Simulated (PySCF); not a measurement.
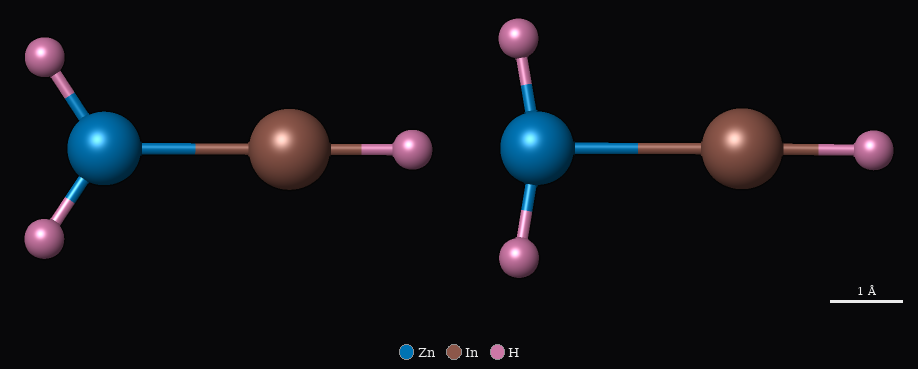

Two geometries of ZnInH3, drawn at one scale. One is the start of a relaxation, the other its converged end. A ball-and-stick model, seen at a tilt.

All numbers below come from RKS PBE-D4/def2-SVP, density fitting (PySCF). 

Which of the two is the end point?

The right one is the relaxed one. It is one of the separated reactants of a reaction. Over 7 geometry steps the energy falls by 10.4 kcal/mol. The Zn atom moves most after the best rigid fit: 0.37 Å. Largest moves by element: Zn 0.37 Å, H 0.35 Å, In 0.09 Å. Some distances before and after: In–Zn 2.604 → 2.882 Å, H–In 1.730 → 1.850 Å, H–Zn 1.530 → 1.569 Å. Bond angles that change, for instance: H–Zn–H 113.5° → 161.1°, In–Zn–H 123.3° → 99.4°, In–Zn–H 123.1° → 99.5°. The run took 36 s on 2 threads of Oxide Virtual Turin-like (shared host).
